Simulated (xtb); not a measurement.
# Run report: C$_{3}$H$_{9}$B$_{2}$, energy and gradient calculation

C$_{3}$H$_{9}$B$_{2}$, multiplicity 2, SMILES BCB[CH]C, computed with GFN1-xTB (xtb 6.7.1).

The geometry comes from this level: GFN2-xTB.

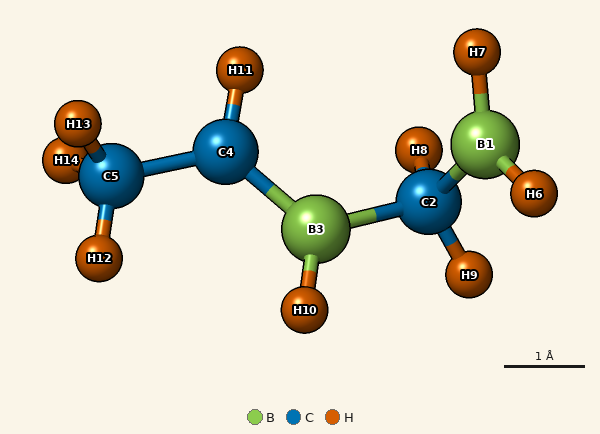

*The structure as given in the input (ball-and-stick view, seen at a tilt; atoms are numbered from 1 in the order of the input).*

The input (geom.xyz):
```
14
C3H9B2
B     -1.25045000     1.65272000     1.17555000
C     -1.07768000     1.29504000    -0.33246000
B      0.30724000     0.49803000    -0.29860000
C      0.29182000    -0.99440000    -0.13505000
C      1.40869000    -1.91325000    -0.45242000
H     -0.79479000     2.64277000     1.60319000
H     -1.81059000     0.91885000     1.89677000
H     -1.87964000     0.66086000    -0.70484000
H     -0.98933000     2.17577000    -0.96433000
H      1.31704000     1.08395000    -0.42134000
H     -0.59650000    -1.50898000     0.21700000
H      2.28208000    -1.37520000    -0.81435000
H      1.68679000    -2.48849000     0.43608000
H      1.10531000    -2.64768000    -1.20519000
```

File .CHRG:
```
0
```

File .UHF:
```
1
```

Run on 1 thread of Intel Xeon @ 2.50GHz (Skylake/Cascade Lake), 128 GiB of memory available, shared host.

Run as:
```bash
xtb --grad --json --gfn 1 --parallel 1 -- geom.xyz > geom.out 2> xtb.err
```

What the program printed:
```
* xtb version 6.7.1
   ID    Z sym.   atoms
    1    5 B      1, 3
    2    6 C      2, 4, 5
    3    1 H      6-14

           -------------------------------------------------
          |                Calculation Setup                |
           -------------------------------------------------

          program call               : xtb --grad --json --gfn 1 --parallel 1 -- geom.xyz
          coordinate file            : geom.xyz
          omp threads                :                     1

           -------------------------------------------------
          |                 G F N 1 - x T B                 |
           -------------------------------------------------

      * Hamiltonian:
        H0-scaling (s, p, d)           1.850000    2.250000    2.000000
        zeta-weighting                 0.000000
      * Dispersion:
        s8                             2.400000
        a1                             0.630000
        a2                             5.000000
        s9                             0.000000
      * Repulsion:
        kExp                           1.500000
        rExp                           1.000000
      * Coulomb:
        alpha                          2.000000
        third order                    atomic
        anisotropic                    false
      * Halogen bond correction:
        rad-scale                      1.300000
        damping                        0.440000

          ...................................................
          :                      SETUP                      :
          :.................................................:
          :  # basis functions                  38          :
          :  # atomic orbitals                  38          :
          :  # shells                           28          :
          :  # electrons                        27          :
          :  # halogen bonds                     0          :
          :  max. iterations                   250          :
          :  Hamiltonian                  GFN1-xTB          :
          :  restarted?                      false          :
          :  GBSA solvation                  false          :
          :  PC potential                    false          :
          :  electronic temp.          300.0000000     K    :
          :  accuracy                    1.0000000          :
          :  -> integral cutoff          0.2500000E+02      :
          :  -> integral neglect         0.1000000E-07      :
          :  -> SCF convergence          0.1000000E-05 Eh   :
          :  -> wf. convergence          0.2000000E-04 e    :
          :  Broyden damping             0.4000000          :
          :  net charge                          0          :
          :  unpaired electrons                  1          :
          ...................................................

 iter      E             dE          RMSdq      gap      omega  full diag
   1    -14.0828021 -0.140828E+02  0.833E+00    2.69       0.0  T
   2    -14.1057487 -0.229466E-01  0.503E+00    3.35       1.0  T
   3    -14.1060852 -0.336459E-03  0.894E-01    2.75       1.0  T
   4    -14.1102098 -0.412458E-02  0.295E-01    3.08       1.0  T
   5    -14.1105728 -0.362999E-03  0.324E-02    3.12       1.0  T
   6    -14.1105786 -0.584713E-05  0.811E-03    3.12       3.3  T
   7    -14.1105790 -0.401683E-06  0.956E-04    3.11      28.0  T
   8    -14.1105790 -0.233418E-08  0.148E-04    3.11     180.6  T
   9    -14.1105790 -0.231921E-10  0.470E-05    3.11     569.1  T

   *** convergence criteria satisfied after 9 iterations ***

         #    Occupation            Energy/Eh            Energy/eV
      -------------------------------------------------------------
         1        2.0000           -0.6527280             -17.7616
       ...           ...                  ...                  ...
         8        2.0000           -0.5225926             -14.2205
         9        2.0000           -0.5006832             -13.6243
        10        2.0000           -0.4683856             -12.7454
        11        2.0000           -0.4540375             -12.3550
        12        2.0000           -0.4421571             -12.0317
        13        2.0000           -0.4386817             -11.9371
        14        1.0000           -0.3822626             -10.4019 (HOMO)
        15                         -0.2679133              -7.2903 (LUMO)
        16                         -0.1838299              -5.0023
        17                         -0.1393554              -3.7921
        18                         -0.1042382              -2.8365
        19                         -0.0884542              -2.4070
       ...                                ...                  ...
        38                          0.5480434              14.9130
      -------------------------------------------------------------
                  HL-Gap            0.1143493 Eh            3.1116 eV
             Fermi-level           -0.3677735 Eh          -10.0076 eV

 SCC (total)                   0 d,  0 h,  0 min,  0.027 sec
 SCC setup                      ...        0 min,  0.000 sec (  0.700%)
 Dispersion                     ...        0 min,  0.000 sec (  0.331%)
 classical contributions        ...        0 min,  0.000 sec (  0.147%)
 integral evaluation            ...        0 min,  0.006 sec ( 22.855%)
 iterations                     ...        0 min,  0.006 sec ( 22.142%)
 molecular gradient             ...        0 min,  0.014 sec ( 52.465%)
 printout                       ...        0 min,  0.000 sec (  1.290%)

         :::::::::::::::::::::::::::::::::::::::::::::::::::::
         ::                     SUMMARY                     ::
         :::::::::::::::::::::::::::::::::::::::::::::::::::::
         :: total energy             -13.903305469760 Eh    ::
         :: gradient norm              0.018820019107 Eh/a0 ::
         :: HOMO-LUMO gap              3.111602834059 eV    ::
         ::.................................................::
         :: SCC energy               -14.110579013395 Eh    ::
         :: -> electrostatic           0.003577385419 Eh    ::
         :: repulsion energy           0.211492039112 Eh    ::
         :: dispersion energy         -0.004218495477 Eh    ::
         :: halogen bond corr.         0.000000000000 Eh    ::
         :: add. restraining           0.000000000000 Eh    ::
         :: total charge               0.000000000000 e     ::
         :::::::::::::::::::::::::::::::::::::::::::::::::::::

           -------------------------------------------------
          |                Property Printout                |
           -------------------------------------------------

    * Orbital Energies and Occupations

         #    Occupation            Energy/Eh            Energy/eV
      -------------------------------------------------------------
         1        2.0000           -0.6527280             -17.7616
         2        2.0000           -0.6172409             -16.7960
         3        2.0000           -0.6011608             -16.3584
         4        2.0000           -0.5674690             -15.4416
         5        2.0000           -0.5522960             -15.0287
         6        2.0000           -0.5377894             -14.6340
         7        2.0000           -0.5320502             -14.4778
         8        2.0000           -0.5225926             -14.2205
         9        2.0000           -0.5006832             -13.6243
        10        2.0000           -0.4683856             -12.7454
        11        2.0000           -0.4540375             -12.3550
        12        2.0000           -0.4421571             -12.0317
        13        2.0000           -0.4386817             -11.9371
        14        1.0000           -0.3822626             -10.4019 (HOMO)
        15                         -0.2679133              -7.2903 (LUMO)
        16                         -0.1838299              -5.0023
        17                         -0.1393554              -3.7921
        18                         -0.1042382              -2.8365
        19                         -0.0884542              -2.4070
        20                         -0.0740741              -2.0157
        21                         -0.0690915              -1.8801
        22                         -0.0651154              -1.7719
        23                         -0.0573012              -1.5592
        24                         -0.0418880              -1.1398
        25                         -0.0299245              -0.8143
       ...                                ...                  ...
        38                          0.5480434              14.9130
      -------------------------------------------------------------
                  HL-Gap            0.1143493 Eh            3.1116 eV
             Fermi-level           -0.3677735 Eh          -10.0076 eV

  Mulliken/CM5 charges         n(s)   n(p)   n(d)
     1B     0.20827 -0.08410   1.025  1.767  0.000
     2C    -0.19074 -0.17299   1.056  3.134  0.000
     3B     0.14103 -0.12551   1.005  1.854  0.000
     4C    -0.05911 -0.04807   1.138  2.921  0.000
     5C    -0.07110 -0.21333   1.004  3.067  0.000
     6H    -0.08659  0.02212   1.087  0.000  0.000
     7H    -0.09112  0.01747   1.091  0.000  0.000
     8H     0.03244  0.09681   0.968  0.000  0.000
     9H     0.03795  0.10190   0.962  0.000  0.000
    10H    -0.08809  0.02225   1.088  0.000  0.000
    11H     0.03090  0.09083   0.969  0.000  0.000
    12H     0.03580  0.08946   0.964  0.000  0.000
    13H     0.05154  0.10298   0.948  0.000  0.000
    14H     0.04882  0.10017   0.951  0.000  0.000

Wiberg/Mayer (AO) data.
largest (>0.10) Wiberg bond orders for each atom

 ---------------------------------------------------------------------------
     #   Z sym  total        # sym  WBO       # sym  WBO       # sym  WBO
 ---------------------------------------------------------------------------
     1   5 B    3.191 --     2 C    1.041     7 H    0.970     6 H    0.968
                             3 B    0.136
     2   6 C    3.981 --     1 B    1.041     8 H    0.961     9 H    0.959
                             3 B    0.949
     3   5 B    3.403 --     4 C    1.311     2 C    0.949    10 H    0.948
                             1 B    0.136
     4   6 C    3.562 --     3 B    1.311     5 C    1.094    11 H    0.976
     5   6 C    3.997 --     4 C    1.094    12 H    0.985    14 H    0.950
                            13 H    0.945
     6   1 H    0.997 --     1 B    0.968
     7   1 H    0.997 --     1 B    0.970
     8   1 H    1.008 --     2 C    0.961
     9   1 H    1.010 --     2 C    0.959
    10   1 H    0.991 --     3 B    0.948
    11   1 H    1.004 --     4 C    0.976
    12   1 H    1.006 --     5 C    0.985
    13   1 H    1.005 --     5 C    0.945
    14   1 H    1.004 --     5 C    0.950
 ---------------------------------------------------------------------------

Topologies differ in total number of bonds
Writing topology from bond orders to xtbtopo.mol

 dipole moment from electron density (au)
     X       Y       Z
   0.1051  -0.7721  -0.2563  total (Debye):    2.085

           -------------------------------------------------
          | TOTAL ENERGY              -13.903305469760 Eh   |
          | GRADIENT NORM               0.018820019107 Eh/α |
          | HOMO-LUMO GAP               3.111602834059 eV   |
           -------------------------------------------------

------------------------------------------------------------------------
------------------------------------------------------------------------
 total:
 *  cpu-time:     0 d,  0 h,  0 min,  0.042 sec
 * ratio c/w:     0.906 speedup
 SCF:
 *  cpu-time:     0 d,  0 h,  0 min,  0.027 sec
 * ratio c/w:     0.999 speedup
```

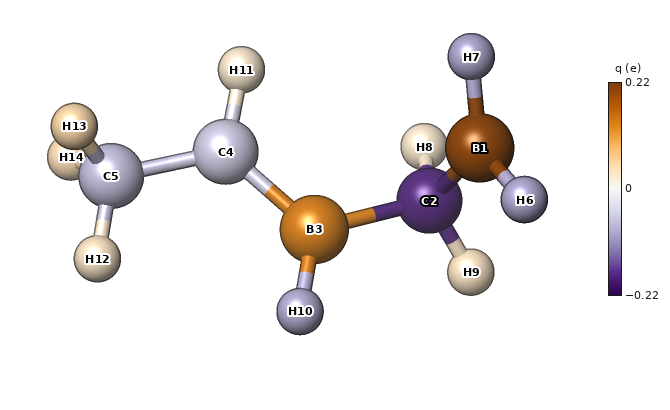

*Mulliken charges, as the colour of each atom (ball-and-stick view, seen on its broad side; atoms are numbered from 1 in the order of the input).*

By element: B +0.14 to +0.21, C −0.19 to −0.06 and H −0.09 to +0.05 e.

Summary:

- outcome: converged
- electrons treated: 27
- total energy: −13.903305 hartree
- dispersion energy: −0.004218 hartree
- basis functions: 38
- largest force: 0.479 eV/Å
- dipole moment: 2.08 D
- peak memory: 0.07 GiB
